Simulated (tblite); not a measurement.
# C$_{3}$H$_{10}$GaO$_{3}$ (charge −1): geometry relaxation (part 1 of 2)

C$_{3}$H$_{10}$GaO$_{3}$, charge −1, SMILES C[O][GaH-]([O]C)[O]C, computed with GFN2-xTB geometry optimisation, gas phase (tblite 0.8.0).

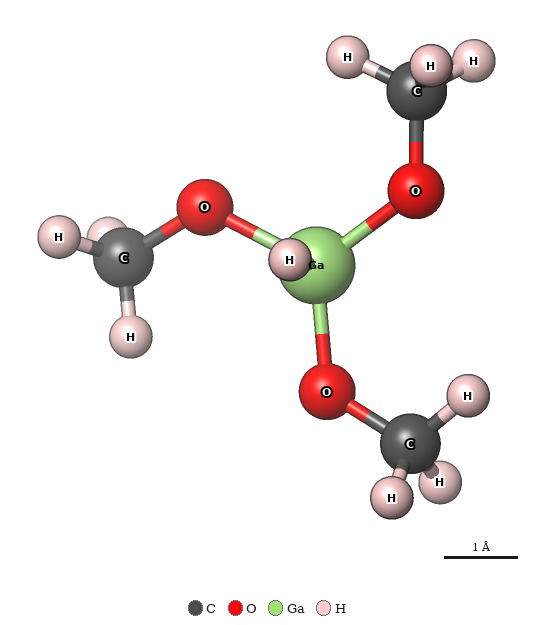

The input geometry (ball-and-stick view, seen at a tilt). Sticks mark near contacts. Bond lengths as drawn: C–H 1.08 to 1.11 Å, C–O 1.37 to 1.41 Å, Ga–H 1.62 Å and Ga–O 1.74 to 1.80 Å.

## Input
```
{"job": {"kind": "relax", "xc": "GFN2-xTB", "basis": "xTB"}, "charge": -1, "multiplicity": 1}
C     -0.663700     2.725000    -0.015600
O      0.284500     1.740900     0.128600
Ga     0.011800    -0.015300     0.015300
O      1.326100    -1.135800     0.222400
C      2.650000    -0.777300     0.536000
O     -1.647200    -0.602200    -0.354400
C     -1.973700    -1.947300    -0.532900
H     -1.670000     2.338200    -0.238100
H     -0.750300     3.322700     0.912400
H     -0.395800     3.408100    -0.823400
H      2.764000     0.307100     0.687900
H      2.993400    -1.307200     1.429100
H      3.303900    -1.058600    -0.294000
H     -2.798400    -2.219700     0.144100
H     -1.143400    -2.625300    -0.317800
H     -2.318600    -2.123300    -1.537600
H     -0.283900     0.136400     1.601800
```

The first line tells a small driver script what to run in tblite; the rest is the geometry in Å.

Launch command:
```bash
OMP_NUM_THREADS=1 python <driver script> task.json out
```

## Log
```
step      E/eV     max force
  0    -685.16554    2.772
  1    -685.36151    2.389
  2    -685.75370    1.726
  3    -685.85496    1.666
  4    -686.03758    0.796
  5    -686.08647    0.656
  6    -686.13780    0.445
  7    -686.15400    0.277
  8    -686.16630    0.292
  9    -686.18044    0.311
 10    -686.19433    0.296
 11    -686.20391    0.245
 12    -686.21141    0.205
 13    -686.21865    0.242
 14    -686.22480    0.253
 15    -686.22928    0.141
 16    -686.23164    0.089
 17    -686.23295    0.090
 18    -686.23435    0.111
 19    -686.23612    0.107
 20    -686.23833    0.113
 21    -686.24148    0.153
 22    -686.24669    0.249
 23    -686.25503    0.333
 24    -686.26617    0.336
 25    -686.27848    0.248
 26    -686.28749    0.218
 27    -686.29269    0.144
 28    -686.29660    0.121
 29    -686.29902    0.111
 30    -686.30087    0.123
 31    -686.30245    0.090
 32    -686.30469    0.107
 33    -686.30595    0.097
 34    -686.30730    0.094
 35    -686.30876    0.100
 36    -686.31029    0.089
 37    -686.31139    0.065
 38    -686.31191    0.045
 39    -686.31220    0.043
 40    -686.31252    0.043
 41    -686.31301    0.055
 42    -686.31366    0.063
 43    -686.31432    0.056
 44    -686.31492    0.055
 45    -686.31555    0.057
 46    -686.31637    0.064
 47    -686.31726    0.068
 48    -686.31805    0.068
 49    -686.31886    0.081
 50    -686.31985    0.097
 51    -686.32153    0.123
 52    -686.32342    0.163
 53    -686.32775    0.149
 54    -686.33207    0.315
 55    -686.33735    0.341
 56    -686.33295    0.669
 57    -686.34688    0.093
 58    -686.35025    0.088
 59    -686.34828    0.435
 60    -686.35596    0.088
 61    -686.35786    0.090
 62    -686.35833    0.246
 63    -686.36124    0.085
 64    -686.36232    0.083
 65    -686.36495    0.078
 66    -686.36581    0.071
 67    -686.36702    0.086
 68    -686.36815    0.064
 69    -686.36888    0.059
 70    -686.36937    0.062
 71    -686.36993    0.040
 72    -686.37028    0.045
 73    -686.37053    0.041
 74    -686.37076    0.038
 75    -686.37089    0.035
 76    -686.37100    0.023
 77    -686.37108    0.016
 78    -686.37113    0.017
 79    -686.37119    0.019
 80    -686.37126    0.022
 81    -686.37136    0.028
 82    -686.37148    0.032
 83    -686.37166    0.029
 84    -686.37189    0.037
 85    -686.37214    0.036
 86    -686.37234    0.026
 87    -686.37249    0.029
 88    -686.37262    0.023
 89    -686.37274    0.019
 90    -686.37283    0.019
 91    -686.37290    0.021
 92    -686.37299    0.023
 93    -686.37311    0.025
 94    -686.37328    0.029
 95    -686.37348    0.032
 96    -686.37371    0.035
 97    -686.37395    0.037
 98    -686.37414    0.032
 99    -686.37426    0.018
100    -686.37430    0.013
101    -686.37433    0.012
102    -686.37437    0.014
103    -686.37443    0.016
104    -686.37452    0.018
105    -686.37465    0.026
106    -686.37486    0.036
107    -686.37522    0.052
108    -686.37574    0.079
109    -686.37652    0.094
110    -686.37736    0.093
111    -686.37805    0.060
112    -686.37851    0.064
113    -686.37884    0.051
114    -686.37936    0.062
115    -686.37986    0.047
116    -686.38024    0.070
117    -686.38053    0.065
118    -686.38074    0.097
119    -686.38100    0.038
120    -686.38113    0.024
121    -686.38133    0.020
122    -686.38148    0.031
123    -686.38159    0.021
124    -686.38175    0.024
125    -686.38183    0.025
126    -686.38189    0.024
127    -686.38192    0.015
128    -686.38196    0.010
129    -686.38198    0.012
130    -686.38200    0.012
131    -686.38206    0.013
132    -686.38210    0.015
133    -686.38215    0.014
134    -686.38220    0.021
135    -686.38224    0.014
136    -686.38228    0.014
137    -686.38232    0.013
138    -686.38234    0.013
139    -686.38237    0.012
140    -686.38240    0.010
```

## Trajectory as extended XYZ (Å, eV, eV/Å), 13 of the 141 frames kept, from step=0 to step=140
```
17
Properties=species:S:1:pos:R:3:forces:R:3 step=0 energy=-685.16554
C    -0.6637    2.7250   -0.0156   -0.4670   0.4420   0.1330
O     0.2845    1.7409    0.1286    0.4990   0.7510  -1.0520
Ga    0.0118   -0.0153    0.0153   -1.0650   0.4690   2.5160
O     1.3261   -1.1358    0.2224    1.4890  -0.6140  -0.4620
C     2.6500   -0.7773    0.5360   -0.2020   0.0950  -0.3620
O    -1.6472   -0.6022   -0.3544   -0.1680  -0.4860  -0.8480
C    -1.9737   -1.9473   -0.5329   -0.1610   0.0840   0.5640
H    -1.6700    2.3382   -0.2381    0.1020  -0.0640   0.0750
H    -0.7503    3.3227    0.9124    0.0990  -0.1330  -0.1320
H    -0.3958    3.4081   -0.8234    0.1050   0.3490  -0.2940
H     2.7640    0.3071    0.6879   -0.0910  -0.2240   0.1350
H     2.9934   -1.3072    1.4291   -0.1160  -0.0040   0.0980
H     3.3039   -1.0586   -0.2940    0.2400  -0.0970  -0.1440
H    -2.7984   -2.2197    0.1441    0.0140   0.0670   0.0500
H    -1.1434   -2.6253   -0.3178    0.0820   0.0230  -0.0100
H    -2.3186   -2.1233   -1.5376   -0.1930  -0.1670  -0.7520
H    -0.2839    0.1364    1.6018   -0.1660  -0.4910   0.4850
17
Properties=species:S:1:pos:R:3:forces:R:3 step=12 energy=-686.21141
C    -0.6699    2.7569   -0.0781   -0.0620   0.0250   0.0480
O     0.2783    1.7367   -0.0728    0.0030   0.0290  -0.0890
Ga   -0.0863    0.0085    0.4395    0.0690  -0.0520  -0.1410
O     1.3626   -1.0779    0.1049    0.0690   0.0800   0.0220
C     2.6700   -0.7715    0.4913   -0.1040  -0.0160  -0.0680
O    -1.5485   -0.6286   -0.4590   -0.0330  -0.0890  -0.0590
C    -1.9664   -1.9550   -0.5632   -0.0170   0.0090   0.0690
H    -1.6758    2.3679   -0.2661   -0.0700   0.1030   0.0670
H    -0.6696    3.2902    0.8850   -0.0980  -0.0120   0.0000
H    -0.4503    3.5049   -0.8580    0.1560  -0.1150  -0.0670
H     2.7901    0.3006    0.6834    0.1220  -0.0840   0.0890
H     2.9456   -1.3387    1.3937    0.0090   0.1010   0.0420
H     3.3777   -1.0591   -0.3014   -0.0470  -0.0070  -0.0770
H    -2.7958   -2.1559    0.1334    0.0430  -0.0170   0.0420
H    -1.1551   -2.6567   -0.3469   -0.0400  -0.0690   0.0140
H    -2.3407   -2.1725   -1.5752    0.0480   0.1290  -0.0830
H    -0.3773    0.0166    1.9534   -0.0490  -0.0160   0.1920
17
Properties=species:S:1:pos:R:3:forces:R:3 step=23 energy=-686.25503
C    -0.6975    2.7896   -0.0958   -0.0940   0.0850   0.0290
O     0.1578    1.6946   -0.0531   -0.0570   0.1750   0.0720
Ga   -0.1043   -0.0073    0.5136   -0.0230   0.0290  -0.1500
O     1.3864   -0.9762    0.1420    0.2870  -0.0100   0.1690
C     2.7228   -0.7698    0.4878    0.0440   0.0260  -0.0080
O    -1.5071   -0.6838   -0.4221   -0.0480  -0.1400   0.0410
C    -1.9822   -1.9803   -0.5781   -0.0280  -0.0920   0.0350
H    -1.7431    2.5058   -0.2793    0.0840   0.0030  -0.1390
H    -0.7013    3.3496    0.8564    0.1450  -0.0180  -0.0740
H    -0.3686    3.4775   -0.8969   -0.0810  -0.0640   0.0960
H     2.9456    0.2889    0.7006   -0.0120  -0.1910  -0.0830
H     3.0084   -1.3505    1.3895   -0.1150   0.0700  -0.2210
H     3.3719   -1.0994   -0.3474   -0.0980   0.0610   0.1630
H    -2.8139   -2.1939    0.1110   -0.0810   0.0960   0.0140
H    -1.2182   -2.7396   -0.3834    0.0940  -0.0290  -0.0700
H    -2.3545   -2.1254   -1.6038    0.0040   0.0320  -0.0330
H    -0.4134   -0.0136    2.0227   -0.0220  -0.0330   0.1570
17
Properties=species:S:1:pos:R:3:forces:R:3 step=35 energy=-686.30876
C    -0.7596    2.9004   -0.1243    0.0190  -0.0580  -0.0130
O    -0.1167    1.6930    0.0959    0.0290   0.0210   0.0320
Ga   -0.1347   -0.0178    0.6330   -0.0220   0.0610   0.0000
O     1.4687   -0.7637    0.3271   -0.0390  -0.0350  -0.0010
C     2.8432   -0.7671    0.4907   -0.0200   0.0350  -0.0200
O    -1.4210   -0.8770   -0.2771   -0.0110  -0.0450  -0.0030
C    -2.0276   -2.0764   -0.6099    0.0100  -0.0340  -0.0140
H    -1.8165    2.7711   -0.3984    0.0210   0.0110   0.0410
H    -0.7158    3.5352    0.7771   -0.0360   0.0070  -0.0930
H    -0.2700    3.4455   -0.9503    0.0090   0.0000   0.0580
H     3.2511    0.2348    0.6683    0.0080   0.0830   0.0250
H     3.1356   -1.3983    1.3440    0.0250  -0.0320  -0.0090
H     3.3374   -1.1632   -0.4108   -0.0140  -0.0660  -0.0180
H    -2.8962   -2.2741    0.0404    0.0180   0.0110  -0.0310
H    -1.3483   -2.9350   -0.5218    0.0080  -0.0010   0.0020
H    -2.3889   -2.0466   -1.6517   -0.0120   0.0240   0.0140
H    -0.4517   -0.0945    2.1317    0.0060   0.0170   0.0310
17
Properties=species:S:1:pos:R:3:forces:R:3 step=47 energy=-686.31726
C    -0.7476    2.8982   -0.1251   -0.0030   0.0180   0.0040
O    -0.0933    1.7152    0.1748   -0.0320   0.0220  -0.0240
Ga   -0.1451   -0.0081    0.6744    0.0290  -0.0380   0.0120
O     1.4483   -0.7797    0.3687   -0.0110   0.0270   0.0210
C     2.8291   -0.7651    0.4780   -0.0600  -0.0100  -0.0150
O    -1.4020   -0.9041   -0.2410   -0.0110  -0.0160   0.0050
C    -2.0155   -2.0859   -0.6219   -0.0270   0.0170   0.0110
H    -1.7949    2.7432   -0.4188    0.0140  -0.0140  -0.0050
H    -0.7453    3.5767    0.7447    0.0020  -0.0050  -0.0370
H    -0.2432    3.4208   -0.9568    0.0080  -0.0360   0.0350
H     3.2349    0.2434    0.6320   -0.0090   0.0120   0.0020
H     3.1541   -1.3900    1.3249    0.0530  -0.0010  -0.0120
H     3.2863   -1.1721   -0.4389    0.0130  -0.0180   0.0130
H    -2.8887   -2.2945    0.0166   -0.0210  -0.0120  -0.0020
H    -1.3511   -2.9591   -0.5610    0.0470   0.0490   0.0040
H    -2.3758   -2.0157   -1.6622    0.0150   0.0280   0.0070
H    -0.4613   -0.0569    2.1754   -0.0050  -0.0240  -0.0180
17
Properties=species:S:1:pos:R:3:forces:R:3 step=58 energy=-686.35025
C    -0.7653    2.8917   -0.1613    0.0090   0.0080   0.0180
O    -0.4365    1.7095    0.4769    0.0020   0.0700  -0.0390
Ga   -0.1829   -0.0110    0.8568    0.0090  -0.0350  -0.0010
O     1.4955   -0.5765    0.6876    0.0550  -0.0180   0.0250
C     2.8441   -0.7447    0.4362   -0.0200   0.0080   0.0300
O    -1.3124   -1.1099    0.0479   -0.0840  -0.0140   0.0210
C    -1.9839   -2.0928   -0.6508    0.0000   0.0250  -0.0070
H    -1.7650    2.8387   -0.6187   -0.0030   0.0370  -0.0050
H    -0.7699    3.7261    0.5635   -0.0150  -0.0610  -0.0350
H    -0.0515    3.1563   -0.9588    0.0050  -0.0470   0.0380
H     3.3826    0.2141    0.4559    0.0400   0.0320  -0.0480
H     3.3043   -1.3914    1.2026   -0.0340  -0.0140  -0.0030
H     3.0294   -1.2150   -0.5445   -0.0420   0.0330   0.0400
H    -2.9060   -2.3810   -0.1179    0.0110   0.0060  -0.0350
H    -1.3726   -3.0004   -0.7669    0.0070  -0.0190  -0.0330
H    -2.2718   -1.7500   -1.6578   -0.0170  -0.0270   0.0030
H    -0.5493   -0.0974    2.3130    0.0760   0.0140   0.0300
```

The GFN2-xTB geometry optimisation behind this (17 atoms in its input) took 0.87 s of wall time on one thread of AMD EPYC 9R45. The host was shared with other jobs, which can slow a run.
